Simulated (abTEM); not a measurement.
# SnP seen along [001] in a scanning transmission electron microscope

SnP in the cubic space group Fm3̄m, with a = 5.581 Å. Multislice simulation (abTEM) with 300 keV electrons focused to a probe of 18 mrad half-angle, through 22 Å of crystal along [001], averaged over 2 snapshots of vibrating atoms. The potential is that of free atoms plus the change by bonding from a PBE density from GPAW (a 450 eV cutoff and 7 × 7 × 7 k-points). Columns that are equal by symmetry are averaged.

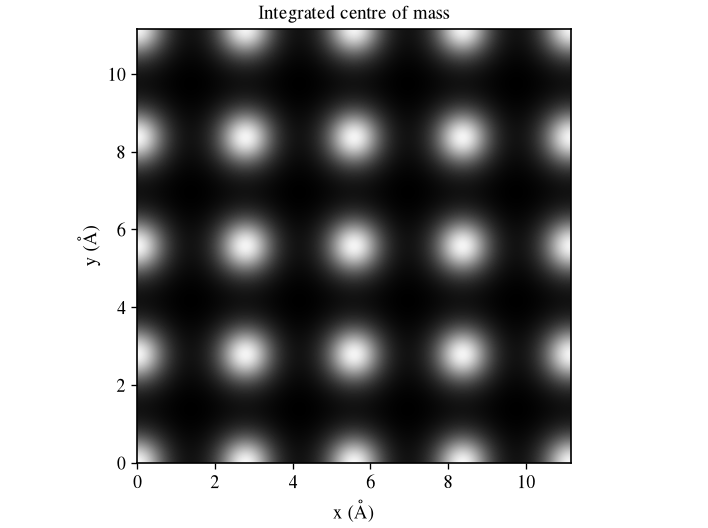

The integrated centre-of-mass signal is built from the deflection of the beam and is bright on the atoms.

Whether SnP takes this structure at room conditions isn't tested here.

The run (abTEM, STEM image, SnP) took 40 s on 1 thread of AMD EPYC 7B13 (Zen 3), shared host.
